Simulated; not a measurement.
# NiRuC4N4: from a guess to a relaxed structure, part 2 of 3

Where does this trial cell of NiRuC4N4 go when cell and atoms are let free?

DFT PBE, scalar-relativistic, plane waves, PAW. The steps go on from the part before.

## 3. A loose first relaxation

input.yaml

```yaml
crystal:
  lattice:
    - [7.17501251, 0.0, 0.0]
    - [0.0, 7.17501251, 0.0]
    - [0.0, 0.0, 4.26308361]
  atoms:
    - { symbol: Ni, position: [0.5, 0.5, 0.0], spin: 2.0 }
    - { symbol: Ru, position: [0.0, 0.0, 0.0], spin: 1.0 }
    - { symbol: C, position: [0.18685326, 0.81314674, 0.0] }
    - { symbol: C, position: [0.81314674, 0.18685326, 0.0] }
    - { symbol: C, position: [0.18685326, 0.18685326, 0.0] }
    - { symbol: C, position: [0.81314674, 0.81314674, 0.0] }
    - { symbol: "N", position: [0.30215827, 0.69784173, 0.0] }
    - { symbol: "N", position: [0.69784173, 0.30215827, 0.0] }
    - { symbol: "N", position: [0.30215827, 0.30215827, 0.0] }
    - { symbol: "N", position: [0.69784173, 0.69784173, 0.0] }
basis:
  ecutwfc: 420
kpoints:
  mp_grid: { grid: [4, 4, 4] }
hamiltonian:
  xc: pbe
scf:
  occupations: { method: gaussian, width: 0.1 }
  lower_state_search: "off"
output:
  forces: true
  stress: true
  eigenvalues: true
  populations: true
magnetization:
  spin_polarized: true
relax:
  adjacent_minimum: "off"
  f_tol: 0.04
  max_steps: 70
  cell: { stress_tol: 0.4 }
```

Launch:

```bash
$ dft run input.yaml --threads 1 --pin off --max-ram 2560MiB --backend cpu --events-out ev --progress --plain --runs-dir out
```

What it wrote:

```text
Warning: RAYON_NUM_THREADS=1 ignored (pool sized by the plan → 1); use --threads N
Engine: dft, aarch64-unknown-linux-gnu
Pseudopotentials: kind: paw
Pseudopotential: Ni, paw, valence charge 18, recommended cutoff 420 eV (normal), Ni.paw
Pseudopotential: Ru, paw, valence charge 16, recommended cutoff 420 eV (normal), Ru.paw
Pseudopotential: C, paw, valence charge 4, recommended cutoff 420 eV (normal), C.paw
Pseudopotential: N, paw, valence charge 5, recommended cutoff 420 eV (normal), N.paw
Functional definition: PBE
  parameter kappa = 0.804
  parameter beta = 0.06672455060314922
  exchange = pbe_x(kappa = kappa, mu = beta*pi^2/3)
  correlation = pbe_c(beta = beta)
Crystal: 10 atoms, lattice volume = 219.467 Å³
Basis set: ecut = 420 eV, 4259 PW (Γ), exchange–correlation on 96×96×60 points (8 copies of the dense FFT grid, shifted against one another)
Bands: 47, of which v1, the nominal top of the filled ones, is band 35 counted from 1 (34 counted from 0)
Symmetry: 16 space group operations
Space group: P4/mmm (ITA 123), of the structure as read, at distance tolerance 6.0e-5 Å
Magnetic group: BNS 123.339 (UNI 999), of the structure as read, at distance tolerance 6.0e-5 Å
k-points: 18 of 64
Non-local potential: Ni, projectors of the file, l = 0: 3, l = 1: 2, l = 2: 3, l = 3: 1
Non-local potential: Ru, projectors of the file, l = 0: 3, l = 1: 2, l = 2: 2, l = 3: 1
Non-local potential: C, projectors of the file, l = 0: 2, l = 1: 2, l = 2: 1
Non-local potential: N, projectors of the file, l = 0: 2, l = 1: 2, l = 2: 1
PAW form: soft (Blöchl's): semilocal exchange-correlation on the pseudo side does not see the compensation charge
PAW one-centre angular grid: Ni, 590 points (default); XC on 64 Gauss nodes
PAW one-centre angular grid: Ru, 590 points (default); XC on 64 Gauss nodes
PAW one-centre angular grid: C, 110 points (default); XC on 64 Gauss nodes
PAW one-centre angular grid: N, 110 points (default); XC on 64 Gauss nodes
Initial density: superposition of atomic densities (chi_scale 0.1, normalization cell, long waves kept (reshape's long-wave potential 0.07 eV rms))
Starting moments: Σ|m| = 3 μB on 2 of 10 sites
Initial wavefunctions: pseudopotential atomic-orbital guess
Functional: x = pbe(κ = 0.804, μ = 0.2195149727645171), c = pbe(β = 0.06672455060314922)
SCF iter   1: F=—  HF=-14263.871467 eV  |F-HF|=—  |Δ(HF+E_count)|=         —  Δρ=1.57e-1 (↑5.93e-2 ↓1.57e-1)  dr2=9.89e1  dr2_m=7.57e0  M=1.963 μB ∫|m|=2.093 μB  β_m=0.30  ethr=3.10e-3  ⟨swp⟩=6.0  Hψ=7130  notcnv=0
preconditioner: auto → none  [metal: Δε(μ)=0.095 eV  Ē_g=11.517 eV  σ=0.100 eV  W_gap=0.45  n_scr=38 (ndim 8)  ℏωp=18.4 eV  f_vac=0.291  D(μ)=1.98/eV (n_scr^D=8)  sad-step TF]
SCF iter   2: F=—  HF=-14259.470662 eV  |F-HF|=—  |Δ(HF+E_count)|=    4.40e0  Δρ=1.23e-1 (↑8.73e-2 ↓1.23e-1)  dr2=1.01e2  dr2_m=1.24e0  M=2.000 μB ∫|m|=2.255 μB  β_m=0.30  ethr=3.10e-3  ⟨swp⟩=4.0  Hψ=4085  notcnv=0  defer=162
SCF iter   3: F=—  HF=-14254.803627 eV  |F-HF|=—  |Δ(HF+E_count)|=    4.67e0  Δρ=1.17e-1 (↑3.25e-2 ↓1.17e-1)  dr2=6.17e1  dr2_m=4.56e0  M=2.377 μB ∫|m|=2.486 μB  β_m=0.30  ethr=3.10e-3  ⟨swp⟩=3.5  Hψ=4328  notcnv=0  defer=171
SCF iter   4: F=—  HF=-14252.429527 eV  |F-HF|=—  |Δ(HF+E_count)|=    2.37e0  Δρ=5.95e-2 (↑4.79e-2 ↓5.95e-2)  dr2=2.59e1  dr2_m=1.89e-1  M=2.000 μB ∫|m|=2.166 μB  β_m=0.30  ethr=3.10e-3  ⟨swp⟩=3.5  Hψ=3705  notcnv=0  defer=152
SCF iter   5: F=—  HF=-14251.578498 eV  |F-HF|=—  |Δ(HF+E_count)|=   8.51e-1  Δρ=4.26e-2 (↑1.28e-2 ↓4.26e-2)  dr2=8.50e0  dr2_m=7.27e-1  M=2.615 μB ∫|m|=2.754 μB  β_m=0.30  ethr=3.10e-3  ⟨swp⟩=3.0  Hψ=3594  notcnv=0  defer=166
SCF iter   6: F=—  HF=-14251.351005 eV  |F-HF|=—  |Δ(HF+E_count)|=   2.27e-1  Δρ=2.36e-2 (↑2.36e-2 ↓1.27e-2)  dr2=7.45e-1  dr2_m=4.87e-1  M=1.741 μB ∫|m|=2.006 μB  β_m=0.30  ethr=3.10e-3  ⟨swp⟩=2.4  Hψ=2211  notcnv=0  defer=154
SCF iter   7: F=—  HF=-14251.404298 eV  |F-HF|=—  |Δ(HF+E_count)|=   5.33e-2  Δρ=1.93e-2 (↑1.93e-2 ↓7.72e-3)  dr2=1.42e0  dr2_m=1.62e-1  M=1.876 μB ∫|m|=2.121 μB  β_m=0.30  ethr=1.06e-3  ⟨swp⟩=2.0  Hψ=2139  notcnv=0  defer=154
SCF iter   8: F=—  HF=-14251.407323 eV  |F-HF|=—  |Δ(HF+E_count)|=   3.03e-3  Δρ=1.81e-2 (↑7.33e-3 ↓1.81e-2)  dr2=2.75e-1  dr2_m=3.11e-1  M=1.935 μB ∫|m|=2.154 μB  β_m=0.30  ethr=1.06e-3  ⟨swp⟩=2.3  Hψ=1882  notcnv=0  defer=154
SCF iter   9: F=—  HF=-14251.414939 eV  |F-HF|=—  |Δ(HF+E_count)|=   7.62e-3  Δρ=1.01e-2 (↑9.60e-3 ↓1.01e-2)  dr2=1.00e-2  dr2_m=1.85e-1  M=1.934 μB ∫|m|=2.167 μB  β_m=0.30  ethr=3.93e-4  ⟨swp⟩=1.8  Hψ=2057  notcnv=0  defer=159
SCF iter  10: F=—  HF=-14251.435959 eV  |F-HF|=—  |Δ(HF+E_count)|=   2.10e-2  Δρ=9.53e-3 (↑5.99e-3 ↓9.53e-3)  dr2=4.01e-2  dr2_m=1.17e-1  M=2.041 μB ∫|m|=2.264 μB  β_m=0.30  ethr=1.43e-5  ⟨swp⟩=2.0  Hψ=2841  notcnv=0  defer=159
SCF iter  11: F=—  HF=-14251.456978 eV  |F-HF|=—  |Δ(HF+E_count)|=   2.10e-2  Δρ=7.46e-3 (↑7.46e-3 ↓7.08e-3)  dr2=4.21e-3  dr2_m=1.02e-1  M=2.018 μB ∫|m|=2.253 μB  β_m=0.30  ethr=1.43e-5  ⟨swp⟩=2.0  Hψ=2678  notcnv=0  defer=159
SCF iter  12: F=—  HF=-14251.477571 eV  |F-HF|=—  |Δ(HF+E_count)|=   2.06e-2  Δρ=7.52e-3 (↑5.15e-3 ↓7.52e-3)  dr2=1.99e-2  dr2_m=7.95e-2  M=2.036 μB ∫|m|=2.269 μB  β_m=0.30  ethr=6.02e-6  ⟨swp⟩=2.0  Hψ=2729  notcnv=0  defer=159
Mixer restart at iter 12: flushing history
spin-set hold released at iteration 12 (site moments contracting): the magnetisation degrees of freedom join the quasi-Newton model from the next iteration; the mixer history was flushed
SCF iter  13: F=—  HF=-14251.509291 eV  |F-HF|=—  |Δ(HF+E_count)|=   3.17e-2  Δρ=7.77e-3 (↑7.77e-3 ↓4.44e-3)  dr2=2.99e-1  dr2_m=2.41e-2  M=2.000 μB ∫|m|=2.231 μB  β_m=0.21  ethr=6.02e-6  ⟨swp⟩=2.2  Hψ=3135  notcnv=0  defer=158  recentre
SCF iter  14: F=—  HF=-14251.521021 eV  |F-HF|=—  |Δ(HF+E_count)|=   1.17e-2  Δρ=1.22e-2 (↑4.81e-3 ↓1.22e-2)  dr2=6.79e-1  dr2_m=5.73e-2  M=2.219 μB ∫|m|=2.428 μB  β_m=0.07  ethr=6.02e-6  ⟨swp⟩=2.9  Hψ=3726  notcnv=0  defer=162
SCF iter  15: F=—  HF=-14251.500355 eV  |F-HF|=—  |Δ(HF+E_count)|=   2.07e-2  Δρ=5.06e-3 (↑5.06e-3 ↓4.88e-3)  dr2=5.80e-3  dr2_m=4.65e-2  M=2.009 μB ∫|m|=2.243 μB  β_m=0.02  ethr=6.02e-6  ⟨swp⟩=2.2  Hψ=3123  notcnv=0  defer=161
SCF iter  16: F=—  HF=-14251.508338 eV  |F-HF|=—  |Δ(HF+E_count)|=   7.98e-3  Δρ=4.59e-3 (↑4.59e-3 ↓3.79e-3)  dr2=1.09e-2  dr2_m=3.17e-2  M=2.004 μB ∫|m|=2.236 μB  β_m=0.04  ethr=6.02e-6  ⟨swp⟩=2.1  Hψ=2386  notcnv=0  defer=156
SCF iter  17: F=—  HF=-14251.525187 eV  |F-HF|=—  |Δ(HF+E_count)|=   1.68e-2  Δρ=1.80e-3 (↑1.80e-3 ↓1.18e-3)  dr2=8.12e-3  dr2_m=3.29e-3  M=2.001 μB ∫|m|=2.223 μB  β_m=0.07  ethr=6.02e-6  ⟨swp⟩=2.4  Hψ=2832  notcnv=0  defer=156
SCF iter  18: F=—  HF=-14251.525421 eV  |F-HF|=—  |Δ(HF+E_count)|=   2.34e-4  Δρ=1.13e-3 (↑1.13e-3 ↓1.02e-3)  dr2=1.48e-3  dr2_m=2.01e-3  M=2.001 μB ∫|m|=2.222 μB  β_m=0.33  ethr=6.02e-6  ⟨swp⟩=1.4  Hψ=1680  notcnv=0  defer=156
SCF iter  19: F=—  HF=-14251.525742 eV  |F-HF|=—  |Δ(HF+E_count)|=   3.21e-4  Δρ=8.65e-4 (↑6.77e-4 ↓8.65e-4)  dr2=2.84e-4  dr2_m=1.08e-3  M=2.001 μB ∫|m|=2.217 μB  β_m=0.39  ethr=2.11e-6  ⟨swp⟩=1.7  Hψ=1765  notcnv=0  defer=156
SCF iter  20: F=—  HF=-14251.526066 eV  |F-HF|=—  |Δ(HF+E_count)|=   3.24e-4  Δρ=3.70e-4 (↑1.93e-4 ↓3.70e-4)  dr2=2.02e-4  dr2_m=1.37e-4  M=2.001 μB ∫|m|=2.211 μB  β_m=0.45  ethr=4.06e-7  ⟨swp⟩=2.0  Hψ=2613  notcnv=0  defer=156
SCF iter  21: F=—  HF=-14251.526100 eV  |F-HF|=—  |Δ(HF+E_count)|=   3.42e-5  Δρ=1.44e-4 (↑1.44e-4 ↓8.74e-5)  dr2=7.36e-5  dr2_m=1.06e-5  M=2.000 μB ∫|m|=2.207 μB  β_m=0.43  ethr=2.88e-7  ⟨swp⟩=2.0  Hψ=2283  notcnv=0  defer=156
SCF iter  22: F=—  HF=-14251.526180 eV  |F-HF|=—  |Δ(HF+E_count)|=   7.91e-5  Δρ=7.82e-5 (↑7.82e-5 ↓7.55e-5)  dr2=1.65e-5  dr2_m=5.21e-6  M=2.000 μB ∫|m|=2.206 μB  β_m=0.59  ethr=1.05e-7  ⟨swp⟩=2.0  Hψ=2268  notcnv=0  defer=156
SCF iter  23: F=—  HF=-14251.526183 eV  |F-HF|=—  |Δ(HF+E_count)|=   3.19e-6  Δρ=9.84e-5 (↑6.37e-5 ↓9.84e-5)  dr2=4.07e-5  dr2_m=2.19e-6  M=2.000 μB ∫|m|=2.206 μB  β_m=0.50  ethr=2.36e-8  ⟨swp⟩=2.0  Hψ=2665  notcnv=0  defer=156
SCF iter  24: F=—  HF=-14251.526179 eV  |F-HF|=—  |Δ(HF+E_count)|=   3.38e-6  Δρ=4.24e-5 (↑2.44e-5 ↓4.24e-5)  dr2=6.90e-6  dr2_m=6.24e-7  M=2.000 μB ∫|m|=2.206 μB  β_m=0.61  ethr=2.36e-8  ⟨swp⟩=2.0  Hψ=2134  notcnv=0  defer=156
SCF iter  25: F=—  HF=-14251.526179 eV  |F-HF|=—  |Δ(HF+E_count)|=   3.03e-7  Δρ=1.10e-5 (↑5.32e-6 ↓1.10e-5)  dr2=3.73e-7  dr2_m=6.07e-8  M=2.000 μB ∫|m|=2.205 μB  β_m=0.72  ethr=9.85e-9  ⟨swp⟩=1.4  Hψ=1576  notcnv=0  defer=156
iter 26 did not close the SCF: its close was put off for a magnetic moment that had not settled (scf_convergence_deferred on its scf_iter line)
SCF iter  26: F=-14251.526179 eV  HF=-14251.526179 eV  |F-HF|=1.11e-8  |Δ(HF+E_count)|=   1.80e-8  Δρ=2.42e-6 (↑1.12e-6 ↓2.42e-6)  dr2=1.42e-8  dr2_m=3.64e-9  M=2.000 μB ∫|m|=2.205 μB  β_m=0.86  ethr=1.43e-10  ⟨swp⟩=10.2  Hψ=8511  notcnv=0
iter 27 did not close the SCF: its close was put off until two iterations running show no level that it waits for move by more than its bar (scf_convergence_deferred on its scf_iter line)
SCF iter  27: F=-14251.526179 eV  HF=-14251.526179 eV  |F-HF|=7.34e-9  |Δ(HF+E_count)|=   2.67e-9  Δρ=1.08e-6 (↑6.56e-7 ↓1.08e-6)  dr2=7.52e-9  dr2_m=1.68e-10  M=2.000 μB ∫|m|=2.205 μB  β_m=0.64  ethr=2.03e-11  ⟨swp⟩=2.0  Hψ=4694  notcnv=0
SCF iter  28: F=-14251.526179 eV  HF=-14251.526179 eV  |F-HF|=4.26e-9  |Δ(HF+E_count)|=  4.00e-10  Δρ=6.98e-7 (↑3.70e-7 ↓6.98e-7)  dr2=4.59e-9  dr2_m=2.27e-10  M=2.000 μB ∫|m|=2.205 μB  ethr=1.07e-11  ⟨swp⟩=1.8  Hψ=4266  notcnv=0
SCF 1 converged in 28 iterations: F = -14251.526179 eV  dr2 = 4.59e-9
relax step   1: F+E_penalty+E_count = -14251.52617906 eV  Δ(F+E_penalty+E_count) = +0.000e0 eV  max|allowed force component| = 1.836e0 eV/Å  Δτ_max = 0.0000 Å  P = +1.578 GPa  Ω = 219.467 Å³  (28 SCF iters, dr2 threshold 1.00e-7 eV, accepted)
[... 23 lines left out ...]
relax step   2: F+E_penalty+E_count = -14252.82225327 eV  Δ(F+E_penalty+E_count) = -1.296e0 eV  max|allowed force component| = 7.022e-1 eV/Å  Δτ_max = 0.0999 Å  P = -1.576 GPa  Ω = 218.774 Å³  energy of the carried Pulay correction = +1.203e-3 eV  (13 SCF iters, dr2 threshold 1.00e-6 eV, accepted)
[... 20 lines left out ...]
relax step   3: F+E_penalty+E_count = -14253.04521907 eV  Δ(F+E_penalty+E_count) = -2.230e-1 eV  max|allowed force component| = 5.409e-1 eV/Å  Δτ_max = 0.0921 Å  P = +1.848 GPa  Ω = 210.049 Å³  energy of the carried Pulay correction = +1.668e-2 eV  (13 SCF iters, dr2 threshold 1.00e-6 eV, accepted)
[... 17 lines left out ...]
relax step   4: F+E_penalty+E_count = -14253.10546773 eV  Δ(F+E_penalty+E_count) = -6.025e-2 eV  max|allowed force component| = 9.261e-2 eV/Å  Δτ_max = 0.0330 Å  P = -0.130 GPa  Ω = 214.566 Å³  energy of the carried Pulay correction = +8.589e-3 eV  (10 SCF iters, dr2 threshold 1.00e-6 eV, accepted)
[... 14 lines left out ...]
relax step   5: F+E_penalty+E_count = -14253.10903624 eV  Δ(F+E_penalty+E_count) = -3.569e-3 eV  max|allowed force component| = 2.540e-2 eV/Å  Δτ_max = 0.0059 Å  P = +0.035 GPa  Ω = 214.395 Å³  energy of the carried Pulay correction = +8.892e-3 eV  (9 SCF iters, dr2 threshold 5.36e-7 eV, accepted)
[... 11 lines left out ...]
relax step   6: F+E_penalty+E_count = -14253.10155542 eV  Δ(F+E_penalty+E_count) = +7.481e-3 eV  max|allowed force component| = 2.510e-2 eV/Å  Δτ_max = 0.0000 Å  P = -0.018 GPa  Ω = 214.395 Å³  stress off target by 3.58e-2 GPa  SCF on the basis re-selected at this cell (its energy is not comparable with the rows above)  (7 SCF iters)
basis re-selected at this cell: Δ(F+E_penalty+E_count) = +7.481e-3 eV, ΔP = -0.053 GPa vs the last step (what re-selecting the basis moved, of the pressure what is left beyond the Pulay correction that the steps carried, after the strain that the cell walked since its last selection, with what the two solves' SCF thresholds leave and, on support functions, any second-order correction that the steps lacked; it is no measure of the basis error at this ecutwfc). This SCF's stress stands 3.58e-2 GPa from its target on what of the cell is left free (relax.cell.stress_tol is 4.00e-1 GPa) and its largest allowed force component is 2.51e-2 eV/Å (relax.f_tol is 4.00e-2 eV/Å): within both
SCF converged after 7 iterations
Magnetization: 2.0000 μB (36.0000 up, 34.0000 down)
Absolute magnetization: 2.2155 μB (∫|ρ↑−ρ↓|, with the PAW one-centre terms)
Spin contamination: 0.0101 ħ² per cell (⟨S²⟩ above its minimum at these occupations)
Per-site moments (μB) at R_I (Å): [(0.18335649480388302, 0.7493886927680862), (1.0369625534363875, 0.8306832233248417), (-0.007999253169533763, 0.48327185405627177), (-0.00799925316953377, 0.48327185405627177), (-0.007999253169533845, 0.4832718540562725), (-0.007999253169533729, 0.4832718540562711), (0.016613712265833396, 0.48327185405627177), (0.016613712265833358, 0.48327185405627177), (0.016613712265833414, 0.4832718540562725), (0.016613712265833327, 0.4832718540562711)]
Free energy (F): -14253.101555 eV
Harris-Foulkes:  -14253.101555 eV  (|F-HF|=5.07e-9)
Internal energy: -14253.078541 eV  (E = F + TS)
E sigma→0 (E₀):  -14253.090048 eV
Entropy (-TS):   -0.023015 eV (-2.301 meV/atom)
Fermi energy:    0.584211 eV
--- Per-component energies (eV) ---
  E_band       = -1252.366542
  E_kinetic    = 1647.204449
  E_local      = -12427.293575  (includes V_loc(G=0)·N_el)
  E_nonlocal   = 1274.395892
  E_hartree    = 4981.045407
  E_xc         = -691.762360
  E_vxc        = -869.384058  (∫ρ·V_xc dr)
  E_paw        = -5991.377325  (= ΣΔE_a)
  E_vpaw       = -839.375619  (= ΣTr[D̂ρ^β])
  E_aug_tail   = 0.000814  (compensation charges beyond the density's cutoff)
  E_ewald      = -3045.291844
  E_smearing   = -0.023015  (= −TS)
  E_closure    = -0.000000  (closes the sum)
  Σ components = -14253.101555   (vs F -14253.101555, Δ=0.00e0)
--- Forces (eV/Å), atoms counted from 1 ---
  atom   1  Ni    -0.00000000    -0.00000000     0.00000000
  atom   2  Ru     0.00000000     0.00000000     0.00000000
  atom   3  C      0.02510099    -0.02510099    -0.00000000
  atom   4  C     -0.02510099     0.02510099     0.00000000
  atom   5  C      0.02510099     0.02510099    -0.00000000
  atom   6  C     -0.02510099    -0.02510099     0.00000000
  atom   7  N      0.00682619    -0.00682619     0.00000000
  atom   8  N     -0.00682619     0.00682619    -0.00000000
  atom   9  N      0.00682619     0.00682619     0.00000000
  atom  10  N     -0.00682619    -0.00682619    -0.00000000
  max |Σ_I F_I| component: 4.16e-17 eV/Å
--- Stress (GPa, compression-positive) ---
       -0.035811      -0.000000       0.000000
       -0.000000      -0.035811      -0.000000
        0.000000      -0.000000       0.017495
  P = ⅓ Tr σ = -0.0180 GPa (-0.180 kbar)
--- Band table (eV; the first three rows and the last of 36) ---
  k-point 0 ↑: bands = ["-103.1384", "-71.9890", "-63.9801", "-63.9801", "-62.5472", "-42.2937", "-41.9071", "-41.9071", "-16.8901", "-16.6030", "-16.6030", "-16.4812", "-8.3881", "-7.0335", "-6.2173", "-6.2173", "-5.6536", "-5.2336", "-4.5190", "-3.2968", "-3.2968", "-3.0617", "-2.7011", "-2.7011", "-2.3413", "-2.3073", "-2.3073", "-1.9945", "-1.6120", "-1.2054", "-1.2054", "-1.0686", "-0.4598", "0.0605", "0.0827", "0.0827", "1.9503", "3.8496", "5.7207", "5.7207", "5.8587", "5.9980", "6.3749", "6.4106", "6.8137", "6.8137", "7.9701"]
[... 3 lines left out ...]
--- Relaxed structure (5 steps of the walk, 5 accepted, 1 SCFs on fresh bases) ---
  F+E_penalty+E_count = -14253.10155542 eV   max|allowed force component| = 2.510e-2 eV/Å   (the final SCF, on the basis selected at the relaxed cell)
  cell:  # Å, volume = 214.3951 Å³
    - [7.073960590504322, 4.3956706923630375e-33, -6.3715747820897445e-34]
    - [2.5629480584136274e-33, 7.073960590504322, 2.4009740365655596e-33]
    - [-2.4245593608496596e-34, 1.4265554309560607e-33, 4.284396436213521]
  atoms:
    - { symbol: Ni, position: [0.5, 0.5, -7.747486541370579e-34] }
    - { symbol: Ru, position: [-1.2088644260613307e-19, 3.8683661633962736e-19, 3.5423337975993695e-34] }
    - { symbol: C, position: [0.2012954010239348, 0.798704598976065, -2.1343181295563824e-34] }
    - { symbol: C, position: [0.798704598976065, 0.2012954010239348, -4.101102474549608e-34] }
    - { symbol: C, position: [0.2012954010239348, 0.2012954010239348, 6.276354089589173e-34] }
    - { symbol: C, position: [0.798704598976065, 0.798704598976065, 9.453959348632178e-34] }
    - { symbol: N, position: [0.3184043047965056, 0.6815956952034945, -6.997896106049278e-34] }
    - { symbol: N, position: [0.6815956952034945, 0.3184043047965056, -9.929101845873188e-34] }
    - { symbol: N, position: [0.3184043047965056, 0.3184043047965056, 3.7448582233776112e-34] }
    - { symbol: N, position: [0.6815956952034945, 0.6815956952034945, 7.892399638200697e-34] }
--- Löwdin populations: 10 sites ---
  site symbol       q [e]    m [muB]
     0     Ni     17.1148     0.1826
     1     Ru     15.3317     1.7303
     2      C      4.0411    -0.0246
     3      C      4.0411    -0.0246
     4      C      4.0411    -0.0246
     5      C      4.0411    -0.0246
     6      N      5.2236     0.0458
     7      N      5.2236     0.0458
     8      N      5.2236     0.0458
     9      N      5.2236     0.0458
  spilling = 0.007064 (of n_electrons = 70.000000)
```

Run time: 3.1 min. Hardware: 1 thread of Arm Neoverse V2, shared host; peak memory 0.66 GiB.

The steps of the relaxation:

```
step  energy from step 1 (eV/cell)  largest force component (eV/Å)  pressure (GPa)  volume (Å³)
   1                        0.0000                          1.8358            1.58       219.47
   2                       -1.2961                          0.7022           -1.58       218.77
   3                       -1.5190                          0.5409            1.85       210.05
   4                       -1.5793                          0.0926           -0.13       214.57
   5                       -1.5829                          0.0254            0.03       214.40
   6                       -1.5754                          0.0251           -0.02       214.40
```

Step 1 is the start. Step 6 repeats the geometry before it on a plane-wave basis chosen anew for that cell, so its energy need not be comparable with the rows above.

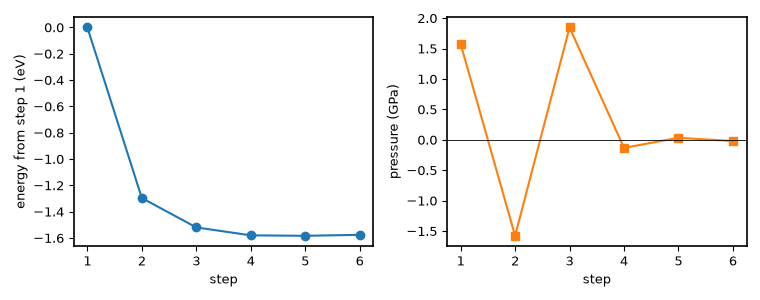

Energy and pressure along the relaxation.

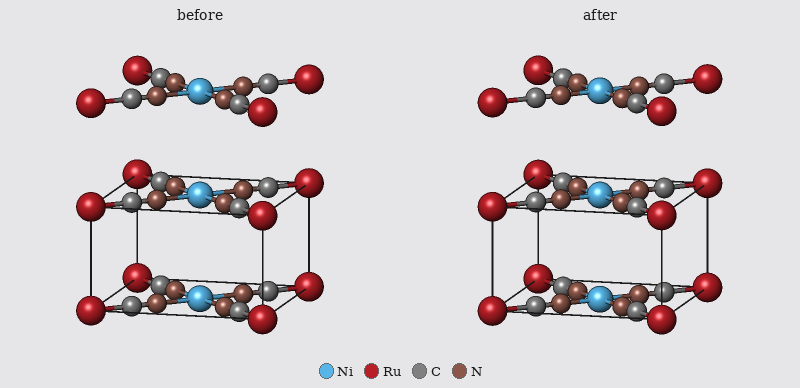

Before and after, at one scale.

|  | before | after | change |
| --- | --- | --- | --- |
| a (Å) | 7.175 | 7.074 | -1.4 % |
| b (Å) | 7.175 | 7.074 | -1.4 % |
| c (Å) | 4.263 | 4.284 | +0.5 % |
| volume (Å³/atom) | 21.95 | 21.44 | -2.3 % |
| shortest distance (Å) | 1.170 | 1.172 | +0.1 % |
| space group (0.01 Å) | P4/mmm | P4/mmm | same |

Forces and stress were held to the start's 16 operations: a distortion of lower symmetry was not tested.

By site:

```
atom  moment in the atom's sphere (μB)  Löwdin electrons
 Ni1                              0.18             17.11
 Ru2                              1.04             15.33
  C3                             -0.01              4.04
  C4                             -0.01              4.04
  C5                             -0.01              4.04
  C6                             -0.01              4.04
  N7                              0.02              5.22
  N8                              0.02              5.22
  N9                              0.02              5.22
 N10                              0.02              5.22
```

The Löwdin counts miss 0.49 of the 70 electrons, which the atomic orbitals do not span, so they are no charges.

[end of part 2 of 3]
